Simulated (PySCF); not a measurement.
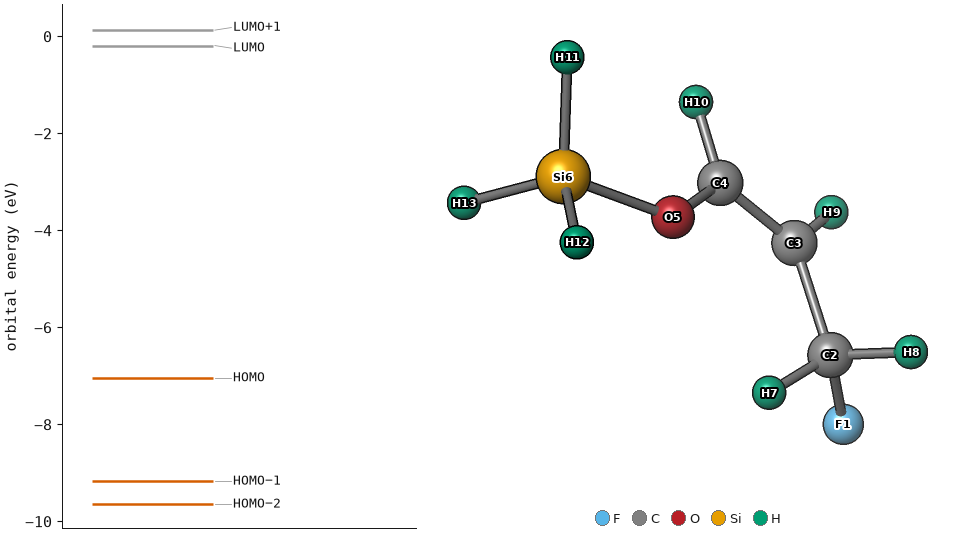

C₃H₇FOSi, SMILES FC/C=C\O[SiH3]. Kohn-Sham orbital energies near the frontier, PBE0/def2-SVPD with PySCF 2.14.0, at a GFN2-xTB geometry (no frequency check), isolated molecule; empty levels in grey, levels within 0.03 eV side by side.

Where do the frontier orbitals lie?

Answer. HOMO at −7.05 eV, LUMO at −0.19 eV, 6.85 eV apart.

On which atoms do HOMO and LUMO mostly sit?

Answer. HOMO: C3 34 %, C4 25 %, O5 20 %. LUMO: Si6 39 %, H13/H11/H12 11 % each (Löwdin shares).

Caveats: the tight-binding geometry is rougher than a DFT one and adds to the error; one conformer of a flexible molecule; empty levels above zero depend strongly on the basis.

Timing: the TDDFT PBE0/def2-SVPD run behind this (13 atoms in its input) took 32 s (wall time) on one thread of Arm Neoverse N1, with a peak memory of 0.75 GiB. The host was shared with other jobs, which can slow a run.
